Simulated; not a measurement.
**SiH5SF: molecular dynamics (part 1 of 5)**

SiH5SF, computed with RKS PBE0-D4/6-31G*.

It belongs to a series of runs on one base structure; here: dynamics from the highest image of the converged band. Figures and captions count atoms from 1; the log counts them from 0 in places.

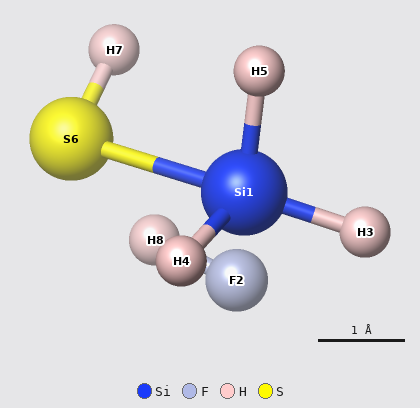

Fig. 1: The input geometry (ball-and-stick view, seen at a tilt; atoms are numbered from 1 in the order of the input).

**Input file**
```yaml
crystal:
  periodic: [false, false, false]
  atoms:
    - { symbol: Si, position_ang: [-0.221931, 0.030139, -0.148092] }
    - { symbol: F, position_ang: [-0.167101, 0.063522, 1.794336] }
    - { symbol: H, position_ang: [1.209769, -0.35823, 0.029999] }
    - { symbol: H, position_ang: [-0.278563, 1.454142, -0.551598] }
    - { symbol: H, position_ang: [-0.639736, -0.901609, -1.238286] }
    - { symbol: S, position_ang: [-2.513033, 0.041063, 0.680893] }
    - { symbol: H, position_ang: [-2.707094, -1.291112, 0.708538] }
    - { symbol: H, position_ang: [-1.27011, 0.089283, 1.82471] }
basis:
  gaussian: { orbitals: "6-31G*" }
hamiltonian:
  xc: pbe0
  dispersion: d4
md:
  timestep: 0.5
  n_steps: 200
  ensemble: nve
  temperature: 100.0
  initial_velocities: maxwell_boltzmann
  seed: 4838
```

Run on 1 thread of Arm Neoverse V1, 24 GiB of memory available, shared host.

Launched with:
```bash
dft run input.yaml --threads 1 --pin off --max-ram 2048MiB --backend cpu --events-out ev --progress --plain --runs-dir out
```

**What the program printed**
```
Engine: dft, aarch64-unknown-linux-gnu
Functional definition: PBE0
  parameter a = 0.25
  parameter kappa = 0.804
  parameter beta = 0.06672455060314922
  exchange = (1 - a)*pbe_x(kappa = kappa, mu = beta*pi^2/3) + a*exact_x
  correlation = pbe_c(beta = beta)
656 factors; integrals over basis functions are off by at most 7.5e-4 eV
mean field evaluation 1: about -21498.5691 eV, gradient 2.3e1 eV
mean field evaluation 2: about -21498.2654 eV, gradient 2.9e1 eV
mean field evaluation 4: about -21499.5432 eV, gradient 1.0e0 eV
mean field evaluation 8: about -21499.5612 eV, gradient 8.5e-3 eV
mean field -21499.56115687 eV, -790.0942995890 hartree, gradient 6.0e-5 eV, S^2 0.000000; 0 other end points of the search recorded, 0 dependent functions left out
the calculation of the forces begins
reference -21499.56118144 eV, -790.0943004919 hartree; 22, 22 occupied and 41, 41 virtual orbitals, 656 factors
md step     0: t =     0.00 fs  T =   100.0 K  F+E_penalty+E_count = -21499.68046301 eV  E_kin = 0.077556 eV  conserved = -21499.60290701 eV  (22 SCF iters)
these checks for a lower state are left out or cut short: starts, cluster_reference, orbital_swaps, neighbouring_geometries, increment
656 factors; integrals over basis functions are off by at most 7.4e-4 eV
mean field evaluation 16: about -21499.5597 eV, gradient 3.0e-1 eV
mean field -21499.56000707 eV, -790.0942573347 hartree, gradient 1.2e-5 eV, S^2 0.000000; 0 other end points of the search recorded, 0 dependent functions left out
the calculation of the forces begins
reference -21499.56003164 eV, -790.0942582377 hartree; 22, 22 occupied and 41, 41 virtual orbitals, 656 factors
md step     1: t =     0.50 fs  T =    98.5 K  F+E_penalty+E_count = -21499.67928727 eV  E_kin = 0.076386 eV  conserved = -21499.60290102 eV  (23 SCF iters)
[... from here on the SCF iterations and repeated set-up lines of each step are left out, up to the last step ...]
md step     2: t =     1.00 fs  T =    94.5 K  F+E_penalty+E_count = -21499.67613802 eV  E_kin = 0.073260 eV  conserved = -21499.60287830 eV  (23 SCF iters)
md step     3: t =     1.50 fs  T =    88.4 K  F+E_penalty+E_count = -21499.67138247 eV  E_kin = 0.068540 eV  conserved = -21499.60284229 eV  (23 SCF iters)
md step     4: t =     2.00 fs  T =    81.0 K  F+E_penalty+E_count = -21499.66559574 eV  E_kin = 0.062796 eV  conserved = -21499.60279927 eV  (23 SCF iters)
md step     5: t =     2.50 fs  T =    73.1 K  F+E_penalty+E_count = -21499.65946044 eV  E_kin = 0.056703 eV  conserved = -21499.60275733 eV  (23 SCF iters)
md step     6: t =     3.00 fs  T =    65.7 K  F+E_penalty+E_count = -21499.65364038 eV  E_kin = 0.050916 eV  conserved = -21499.60272429 eV  (23 SCF iters)
md step     7: t =     3.50 fs  T =    59.3 K  F+E_penalty+E_count = -21499.64865815 eV  E_kin = 0.045952 eV  conserved = -21499.60270588 eV  (23 SCF iters)
md step     8: t =     4.00 fs  T =    54.3 K  F+E_penalty+E_count = -21499.64480623 eV  E_kin = 0.042102 eV  conserved = -21499.60270409 eV  (22 SCF iters)
md step     9: t =     4.50 fs  T =    50.8 K  F+E_penalty+E_count = -21499.64211448 eV  E_kin = 0.039397 eV  conserved = -21499.60271720 eV  (22 SCF iters)
md step    10: t =     5.00 fs  T =    48.5 K  F+E_penalty+E_count = -21499.64037892 eV  E_kin = 0.037639 eV  conserved = -21499.60273993 eV  (23 SCF iters)
md step    11: t =     5.50 fs  T =    47.0 K  F+E_penalty+E_count = -21499.63924215 eV  E_kin = 0.036477 eV  conserved = -21499.60276546 eV  (23 SCF iters)
md step    12: t =     6.00 fs  T =    45.8 K  F+E_penalty+E_count = -21499.63829951 eV  E_kin = 0.035512 eV  conserved = -21499.60278719 eV  (23 SCF iters)
md step    13: t =     6.50 fs  T =    44.4 K  F+E_penalty+E_count = -21499.63720238 eV  E_kin = 0.034402 eV  conserved = -21499.60280034 eV  (23 SCF iters)
md step    14: t =     7.00 fs  T =    42.5 K  F+E_penalty+E_count = -21499.63573453 eV  E_kin = 0.032932 eV  conserved = -21499.60280272 eV  (23 SCF iters)
md step    15: t =     7.50 fs  T =    40.0 K  F+E_penalty+E_count = -21499.63384786 eV  E_kin = 0.031053 eV  conserved = -21499.60279482 eV  (23 SCF iters)
md step    16: t =     8.00 fs  T =    37.2 K  F+E_penalty+E_count = -21499.63165653 eV  E_kin = 0.028878 eV  conserved = -21499.60277891 eV  (23 SCF iters)
md step    17: t =     8.50 fs  T =    34.3 K  F+E_penalty+E_count = -21499.62939938 eV  E_kin = 0.026640 eV  conserved = -21499.60275929 eV  (23 SCF iters)
md step    18: t =     9.00 fs  T =    31.8 K  F+E_penalty+E_count = -21499.62738055 eV  E_kin = 0.024641 eV  conserved = -21499.60273961 eV  (23 SCF iters)
md step    19: t =     9.50 fs  T =    29.9 K  F+E_penalty+E_count = -21499.62590846 eV  E_kin = 0.023185 eV  conserved = -21499.60272330 eV  (23 SCF iters)
md step    20: t =    10.00 fs  T =    29.0 K  F+E_penalty+E_count = -21499.62524119 eV  E_kin = 0.022528 eV  conserved = -21499.60271273 eV  (23 SCF iters)
md step    21: t =    10.50 fs  T =    29.4 K  F+E_penalty+E_count = -21499.62554832 eV  E_kin = 0.022839 eV  conserved = -21499.60270934 eV  (23 SCF iters)
md step    22: t =    11.00 fs  T =    31.2 K  F+E_penalty+E_count = -21499.62689085 eV  E_kin = 0.024178 eV  conserved = -21499.60271246 eV  (23 SCF iters)
md step    23: t =    11.50 fs  T =    34.2 K  F+E_penalty+E_count = -21499.62922310 eV  E_kin = 0.026502 eV  conserved = -21499.60272139 eV  (23 SCF iters)
md step    24: t =    12.00 fs  T =    38.3 K  F+E_penalty+E_count = -21499.63240670 eV  E_kin = 0.029672 eV  conserved = -21499.60273458 eV  (23 SCF iters)
md step    25: t =    12.50 fs  T =    43.2 K  F+E_penalty+E_count = -21499.63623547 eV  E_kin = 0.033485 eV  conserved = -21499.60275029 eV  (23 SCF iters)
md step    26: t =    13.00 fs  T =    48.6 K  F+E_penalty+E_count = -21499.64046295 eV  E_kin = 0.037696 eV  conserved = -21499.60276695 eV  (23 SCF iters)
md step    27: t =    13.50 fs  T =    54.2 K  F+E_penalty+E_count = -21499.64482796 eV  E_kin = 0.042045 eV  conserved = -21499.60278328 eV  (22 SCF iters)
md step    28: t =    14.00 fs  T =    59.7 K  F+E_penalty+E_count = -21499.64907564 eV  E_kin = 0.046277 eV  conserved = -21499.60279824 eV  (22 SCF iters)
md step    29: t =    14.50 fs  T =    64.7 K  F+E_penalty+E_count = -21499.65297489 eV  E_kin = 0.050164 eV  conserved = -21499.60281082 eV  (23 SCF iters)
md step    30: t =    15.00 fs  T =    69.0 K  F+E_penalty+E_count = -21499.65633480 eV  E_kin = 0.053515 eV  conserved = -21499.60281979 eV  (22 SCF iters)
md step    31: t =    15.50 fs  T =    72.5 K  F+E_penalty+E_count = -21499.65902317 eV  E_kin = 0.056199 eV  conserved = -21499.60282394 eV  (22 SCF iters)
md step    32: t =    16.00 fs  T =    75.0 K  F+E_penalty+E_count = -21499.66098568 eV  E_kin = 0.058164 eV  conserved = -21499.60282213 eV  (22 SCF iters)
md step    33: t =    16.50 fs  T =    76.7 K  F+E_penalty+E_count = -21499.66226151 eV  E_kin = 0.059447 eV  conserved = -21499.60281409 eV  (22 SCF iters)
md step    34: t =    17.00 fs  T =    77.6 K  F+E_penalty+E_count = -21499.66298599 eV  E_kin = 0.060185 eV  conserved = -21499.60280089 eV  (22 SCF iters)
md step    35: t =    17.50 fs  T =    78.1 K  F+E_penalty+E_count = -21499.66337241 eV  E_kin = 0.060587 eV  conserved = -21499.60278514 eV  (23 SCF iters)
md step    36: t =    18.00 fs  T =    78.5 K  F+E_penalty+E_count = -21499.66367088 eV  E_kin = 0.060900 eV  conserved = -21499.60277054 eV  (23 SCF iters)
md step    37: t =    18.50 fs  T =    79.1 K  F+E_penalty+E_count = -21499.66411128 eV  E_kin = 0.061351 eV  conserved = -21499.60276070 eV  (23 SCF iters)
md step    38: t =    19.00 fs  T =    80.1 K  F+E_penalty+E_count = -21499.66484639 eV  E_kin = 0.062088 eV  conserved = -21499.60275843 eV  (23 SCF iters)
md step    39: t =    19.50 fs  T =    81.4 K  F+E_penalty+E_count = -21499.66591189 eV  E_kin = 0.063148 eV  conserved = -21499.60276411 eV  (22 SCF iters)
md step    40: t =    20.00 fs  T =    83.1 K  F+E_penalty+E_count = -21499.66721882 eV  E_kin = 0.064443 eV  conserved = -21499.60277601 eV  (25 SCF iters)
md step    41: t =    20.50 fs  T =    84.8 K  F+E_penalty+E_count = -21499.66857944 eV  E_kin = 0.065789 eV  conserved = -21499.60279043 eV  (23 SCF iters)
md step    42: t =    21.00 fs  T =    86.3 K  F+E_penalty+E_count = -21499.66976016 eV  E_kin = 0.066956 eV  conserved = -21499.60280406 eV  (23 SCF iters)
md step    43: t =    21.50 fs  T =    87.3 K  F+E_penalty+E_count = -21499.67054031 eV  E_kin = 0.067727 eV  conserved = -21499.60281294 eV  (23 SCF iters)
md step    44: t =    22.00 fs  T =    87.6 K  F+E_penalty+E_count = -21499.67076774 eV  E_kin = 0.067952 eV  conserved = -21499.60281557 eV  (23 SCF iters)
md step    45: t =    22.50 fs  T =    87.1 K  F+E_penalty+E_count = -21499.67039049 eV  E_kin = 0.067579 eV  conserved = -21499.60281152 eV  (23 SCF iters)
md step    46: t =    23.00 fs  T =    86.0 K  F+E_penalty+E_count = -21499.66946580 eV  E_kin = 0.066665 eV  conserved = -21499.60280091 eV  (23 SCF iters)
md step    47: t =    23.50 fs  T =    84.3 K  F+E_penalty+E_count = -21499.66815015 eV  E_kin = 0.065364 eV  conserved = -21499.60278638 eV  (22 SCF iters)
md step    48: t =    24.00 fs  T =    82.4 K  F+E_penalty+E_count = -21499.66666966 eV  E_kin = 0.063900 eV  conserved = -21499.60276987 eV  (23 SCF iters)
md step    49: t =    24.50 fs  T =    80.6 K  F+E_penalty+E_count = -21499.66528817 eV  E_kin = 0.062535 eV  conserved = -21499.60275350 eV  (24 SCF iters)
md step    50: t =    25.00 fs  T =    79.3 K  F+E_penalty+E_count = -21499.66427439 eV  E_kin = 0.061535 eV  conserved = -21499.60273892 eV  (24 SCF iters)
md step    51: t =    25.50 fs  T =    78.8 K  F+E_penalty+E_count = -21499.66387539 eV  E_kin = 0.061148 eV  conserved = -21499.60272710 eV  (24 SCF iters)
md step    52: t =    26.00 fs  T =    79.4 K  F+E_penalty+E_count = -21499.66429911 eV  E_kin = 0.061581 eV  conserved = -21499.60271842 eV  (24 SCF iters)
md step    53: t =    26.50 fs  T =    81.2 K  F+E_penalty+E_count = -21499.66570553 eV  E_kin = 0.062993 eV  conserved = -21499.60271282 eV  (24 SCF iters)
md step    54: t =    27.00 fs  T =    84.4 K  F+E_penalty+E_count = -21499.66820367 eV  E_kin = 0.065493 eV  conserved = -21499.60271059 eV  (24 SCF iters)
md step    55: t =    27.50 fs  T =    89.1 K  F+E_penalty+E_count = -21499.67184663 eV  E_kin = 0.069134 eV  conserved = -21499.60271223 eV  (23 SCF iters)
md step    56: t =    28.00 fs  T =    95.3 K  F+E_penalty+E_count = -21499.67661967 eV  E_kin = 0.073901 eV  conserved = -21499.60271913 eV  (23 SCF iters)
md step    57: t =    28.50 fs  T =   102.7 K  F+E_penalty+E_count = -21499.68241839 eV  E_kin = 0.079686 eV  conserved = -21499.60273280 eV  (23 SCF iters)
md step    58: t =    29.00 fs  T =   111.2 K  F+E_penalty+E_count = -21499.68902713 eV  E_kin = 0.086274 eV  conserved = -21499.60275356 eV  (23 SCF iters)
md step    59: t =    29.50 fs  T =   120.3 K  F+E_penalty+E_count = -21499.69611770 eV  E_kin = 0.093339 eV  conserved = -21499.60277906 eV  (23 SCF iters)
md step    60: t =    30.00 fs  T =   129.6 K  F+E_penalty+E_count = -21499.70328964 eV  E_kin = 0.100486 eV  conserved = -21499.60280372 eV  (23 SCF iters)
md step    61: t =    30.50 fs  T =   138.4 K  F+E_penalty+E_count = -21499.71015818 eV  E_kin = 0.107338 eV  conserved = -21499.60282006 eV  (23 SCF iters)
md step    62: t =    31.00 fs  T =   146.5 K  F+E_penalty+E_count = -21499.71646952 eV  E_kin = 0.113648 eV  conserved = -21499.60282152 eV  (25 SCF iters)
md step    63: t =    31.50 fs  T =   153.9 K  F+E_penalty+E_count = -21499.72220167 eV  E_kin = 0.119396 eV  conserved = -21499.60280533 eV  (22 SCF iters)
md step    64: t =    32.00 fs  T =   161.0 K  F+E_penalty+E_count = -21499.72760620 eV  E_kin = 0.124832 eV  conserved = -21499.60277420 eV  (23 SCF iters)
md step    65: t =    32.50 fs  T =   168.2 K  F+E_penalty+E_count = -21499.73316607 eV  E_kin = 0.130430 eV  conserved = -21499.60273558 eV  (23 SCF iters)
md step    66: t =    33.00 fs  T =   176.4 K  F+E_penalty+E_count = -21499.73947761 eV  E_kin = 0.136777 eV  conserved = -21499.60270046 eV  (23 SCF iters)
md step    67: t =    33.50 fs  T =   186.2 K  F+E_penalty+E_count = -21499.74708751 eV  E_kin = 0.144409 eV  conserved = -21499.60267864 eV  (23 SCF iters)
md step    68: t =    34.00 fs  T =   198.1 K  F+E_penalty+E_count = -21499.75633776 eV  E_kin = 0.153661 eV  conserved = -21499.60267692 eV  (23 SCF iters)
md step    69: t =    34.50 fs  T =   212.2 K  F+E_penalty+E_count = -21499.76725870 eV  E_kin = 0.164561 eV  conserved = -21499.60269773 eV  (23 SCF iters)
md step    70: t =    35.00 fs  T =   228.0 K  F+E_penalty+E_count = -21499.77953581 eV  E_kin = 0.176799 eV  conserved = -21499.60273709 eV  (23 SCF iters)
md step    71: t =    35.50 fs  T =   244.7 K  F+E_penalty+E_count = -21499.79256182 eV  E_kin = 0.189774 eV  conserved = -21499.60278771 eV  (23 SCF iters)
md step    72: t =    36.00 fs  T =   261.4 K  F+E_penalty+E_count = -21499.80555492 eV  E_kin = 0.202716 eV  conserved = -21499.60283935 eV  (24 SCF iters)
md step    73: t =    36.50 fs  T =   277.0 K  F+E_penalty+E_count = -21499.81772318 eV  E_kin = 0.214843 eV  conserved = -21499.60288042 eV  (24 SCF iters)
md step    74: t =    37.00 fs  T =   290.8 K  F+E_penalty+E_count = -21499.82844528 eV  E_kin = 0.225544 eV  conserved = -21499.60290117 eV  (24 SCF iters)
md step    75: t =    37.50 fs  T =   302.4 K  F+E_penalty+E_count = -21499.83742847 eV  E_kin = 0.234534 eV  conserved = -21499.60289473 eV  (23 SCF iters)
md step    76: t =    38.00 fs  T =   312.0 K  F+E_penalty+E_count = -21499.84480926 eV  E_kin = 0.241948 eV  conserved = -21499.60286091 eV  (24 SCF iters)
md step    77: t =    38.50 fs  T =   320.2 K  F+E_penalty+E_count = -21499.85115302 eV  E_kin = 0.248346 eV  conserved = -21499.60280719 eV  (24 SCF iters)
md step    78: t =    39.00 fs  T =   328.3 K  F+E_penalty+E_count = -21499.85733202 eV  E_kin = 0.254584 eV  conserved = -21499.60274807 eV  (23 SCF iters)
md step    79: t =    39.50 fs  T =   337.3 K  F+E_penalty+E_count = -21499.86429570 eV  E_kin = 0.261595 eV  conserved = -21499.60270102 eV  (22 SCF iters)
md step    80: t =    40.00 fs  T =   348.3 K  F+E_penalty+E_count = -21499.87279910 eV  E_kin = 0.270119 eV  conserved = -21499.60267972 eV  (22 SCF iters)
md step    81: t =    40.50 fs  T =   361.7 K  F+E_penalty+E_count = -21499.88319174 eV  E_kin = 0.280503 eV  conserved = -21499.60268828 eV  (23 SCF iters)
md step    82: t =    41.00 fs  T =   377.3 K  F+E_penalty+E_count = -21499.89535484 eV  E_kin = 0.292635 eV  conserved = -21499.60271949 eV  (23 SCF iters)
md step    83: t =    41.50 fs  T =   394.6 K  F+E_penalty+E_count = -21499.90881028 eV  E_kin = 0.306051 eV  conserved = -21499.60275904 eV  (23 SCF iters)
md step    84: t =    42.00 fs  T =   412.8 K  F+E_penalty+E_count = -21499.92294152 eV  E_kin = 0.320150 eV  conserved = -21499.60279195 eV  (25 SCF iters)
md step    85: t =    42.50 fs  T =   431.2 K  F+E_penalty+E_count = -21499.93722431 eV  E_kin = 0.334415 eV  conserved = -21499.60280926 eV  (23 SCF iters)
md step    86: t =    43.00 fs  T =   449.4 K  F+E_penalty+E_count = -21499.95137421 eV  E_kin = 0.348565 eV  conserved = -21499.60280919 eV  (23 SCF iters)
md step    87: t =    43.50 fs  T =   467.5 K  F+E_penalty+E_count = -21499.96537800 eV  E_kin = 0.362582 eV  conserved = -21499.60279639 eV  (23 SCF iters)
md step    88: t =    44.00 fs  T =   485.6 K  F+E_penalty+E_count = -21499.97942431 eV  E_kin = 0.376645 eV  conserved = -21499.60277896 eV  (23 SCF iters)
md step    89: t =    44.50 fs  T =   504.2 K  F+E_penalty+E_count = -21499.99378074 eV  E_kin = 0.391016 eV  conserved = -21499.60276428 eV  (23 SCF iters)
md step    90: t =    45.00 fs  T =   523.4 K  F+E_penalty+E_count = -21500.00867137 eV  E_kin = 0.405913 eV  conserved = -21499.60275850 eV  (23 SCF iters)
md step    91: t =    45.50 fs  T =   543.4 K  F+E_penalty+E_count = -21500.02418598 eV  E_kin = 0.421423 eV  conserved = -21499.60276339 eV  (23 SCF iters, 3 dispersion substeps)
md step    92: t =    46.00 fs  T =   564.1 K  F+E_penalty+E_count = -21500.04024997 eV  E_kin = 0.437473 eV  conserved = -21499.60277705 eV  (24 SCF iters, 3 dispersion substeps)
md step    93: t =    46.50 fs  T =   585.2 K  F+E_penalty+E_count = -21500.05665828 eV  E_kin = 0.453865 eV  conserved = -21499.60279340 eV  (24 SCF iters, 3 dispersion substeps)
md step    94: t =    47.00 fs  T =   606.5 K  F+E_penalty+E_count = -21500.07317304 eV  E_kin = 0.470369 eV  conserved = -21499.60280401 eV  (22 SCF iters, 3 dispersion substeps)
md step    95: t =    47.50 fs  T =   627.8 K  F+E_penalty+E_count = -21500.08966047 eV  E_kin = 0.486861 eV  conserved = -21499.60279959 eV  (23 SCF iters, 3 dispersion substeps)
md step    96: t =    48.00 fs  T =   649.1 K  F+E_penalty+E_count = -21500.10622703 eV  E_kin = 0.503451 eV  conserved = -21499.60277586 eV  (23 SCF iters, 3 dispersion substeps)
md step    97: t =    48.50 fs  T =   671.2 K  F+E_penalty+E_count = -21500.12328208 eV  E_kin = 0.520545 eV  conserved = -21499.60273692 eV  (23 SCF iters, 3 dispersion substeps)
md step    98: t =    49.00 fs  T =   694.7 K  F+E_penalty+E_count = -21500.14146539 eV  E_kin = 0.538768 eV  conserved = -21499.60269745 eV  (23 SCF iters, 3 dispersion substeps)
md step    99: t =    49.50 fs  T =   720.4 K  F+E_penalty+E_count = -21500.16141759 eV  E_kin = 0.558740 eV  conserved = -21499.60267721 eV  (23 SCF iters, 3 dispersion substeps)
md step   100: t =    50.00 fs  T =   748.9 K  F+E_penalty+E_count = -21500.18347050 eV  E_kin = 0.580778 eV  conserved = -21499.60269209 eV  (23 SCF iters, 3 dispersion substeps)
md step   101: t =    50.50 fs  T =   779.6 K  F+E_penalty+E_count = -21500.20740687 eV  E_kin = 0.604663 eV  conserved = -21499.60274376 eV  (23 SCF iters, 3 dispersion substeps)
md step   102: t =    51.00 fs  T =   811.8 K  F+E_penalty+E_count = -21500.23243905 eV  E_kin = 0.629622 eV  conserved = -21499.60281674 eV  (23 SCF iters, 3 dispersion substeps)
md step   103: t =    51.50 fs  T =   844.0 K  F+E_penalty+E_count = -21500.25744377 eV  E_kin = 0.654557 eV  conserved = -21499.60288648 eV  (21 SCF iters, 3 dispersion substeps)
md step   104: t =    52.00 fs  T =   874.7 K  F+E_penalty+E_count = -21500.28134009 eV  E_kin = 0.678409 eV  conserved = -21499.60293129 eV  (22 SCF iters, 3 dispersion substeps)
md step   105: t =    52.50 fs  T =   903.2 K  F+E_penalty+E_count = -21500.30342810 eV  E_kin = 0.700487 eV  conserved = -21499.60294129 eV  (21 SCF iters, 3 dispersion substeps)
md step   106: t =    53.00 fs  T =   929.2 K  F+E_penalty+E_count = -21500.32354791 eV  E_kin = 0.720627 eV  conserved = -21499.60292044 eV  (24 SCF iters, 3 dispersion substeps)
md step   107: t =    53.50 fs  T =   953.0 K  F+E_penalty+E_count = -21500.34202516 eV  E_kin = 0.739143 eV  conserved = -21499.60288240 eV  (22 SCF iters, 3 dispersion substeps)
md step   108: t =    54.00 fs  T =   975.6 K  F+E_penalty+E_count = -21500.35946162 eV  E_kin = 0.756618 eV  conserved = -21499.60284390 eV  (23 SCF iters, 3 dispersion substeps)
md step   109: t =    54.50 fs  T =   997.5 K  F+E_penalty+E_count = -21500.37646965 eV  E_kin = 0.773649 eV  conserved = -21499.60282027 eV  (22 SCF iters, 3 dispersion substeps)
md step   110: t =    55.00 fs  T =  1019.4 K  F+E_penalty+E_count = -21500.39343583 eV  E_kin = 0.790616 eV  conserved = -21499.60281972 eV  (22 SCF iters, 3 dispersion substeps)
md step   111: t =    55.50 fs  T =  1041.2 K  F+E_penalty+E_count = -21500.41038533 eV  E_kin = 0.807542 eV  conserved = -21499.60284312 eV  (22 SCF iters, 3 dispersion substeps)
md step   112: t =    56.00 fs  T =  1062.6 K  F+E_penalty+E_count = -21500.42697700 eV  E_kin = 0.824095 eV  conserved = -21499.60288163 eV  (22 SCF iters, 3 dispersion substeps)
md step   113: t =    56.50 fs  T =  1082.7 K  F+E_penalty+E_count = -21500.44264337 eV  E_kin = 0.839724 eV  conserved = -21499.60291959 eV  (23 SCF iters, 3 dispersion substeps)
```

Timing: the PBE0-D4/6-31G* dynamics run behind this (8 atoms in its input) took 7.6 min (wall time) on one thread of Arm Neoverse V1. The machine was shared, so the time is rough. The program was a development build.
